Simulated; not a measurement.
# GeH2Cl (SMILES [Cl][GeH2]): methods side by side

The species is GeH2Cl (4 atoms), meant as a doublet with charge 0. SMILES: `[Cl][GeH2]`. The shape was relaxed beforehand at B3LYP/def2-SVP.

```xyz
4

Cl   -1.5852    0.3107    1.0079
Ge    0.1061   -0.4636   -0.1434
H     0.0842    0.2631   -1.5204
H     1.3948   -0.1102    0.6560
```

Quantity: the dissociation energy of the H3–Ge2 bond into doublet H and singlet GeHCl (shapes relaxed at B3LYP/def2-SVP, no zero-point term), in eV. The values are calculated.

```csv
level,kind,program,value (eV),CPU time (all runs)
UHF/def2-TZVPP,Hartree–Fock,unnamed code,2.05,7.4 s
USVWN5/def2-TZVPP,LDA,unnamed code,2.48,3.7 s
UPBE/def2-TZVPP,GGA,unnamed code,2.15,6.3 s
U-r2SCAN/def2-TZVPP,meta-GGA,unnamed code,2.40,12 s
UB3LYP/def2-TZVPP,global hybrid,unnamed code,2.17,10 s
U-wB97M-V/def2-TZVPP,range-separated hybrid,unnamed code,2.21,22 s
UCAM-B3LYP/def2-TZVPP,range-separated hybrid,unnamed code,2.27,11 s
UB2PLYP/def2-TZVPP,double hybrid,unnamed code,2.22,16 s
RPA@PBE/def2-TZVPP,RPA,unnamed code,2.21,13 s
```

All-electron rows without a relativistic Hamiltonian named are non-relativistic. The values span 2.05 to 2.48 eV. A fragment with an even electron count was run as a singlet and may have a lower triplet. Measured bond enthalpies also hold zero-point and thermal terms, a few tenths of an eV less. Times are those of the runs behind each value, whatever else they computed, on shared processors: orders of magnitude only.

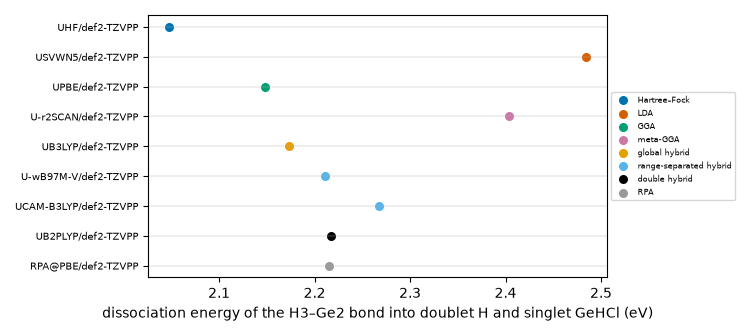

The values of the table, level by level.

Hardware for the timed runs behind this: one thread of AMD EPYC 7R13 (Zen 3). The hosts were shared, and the program was a development build.
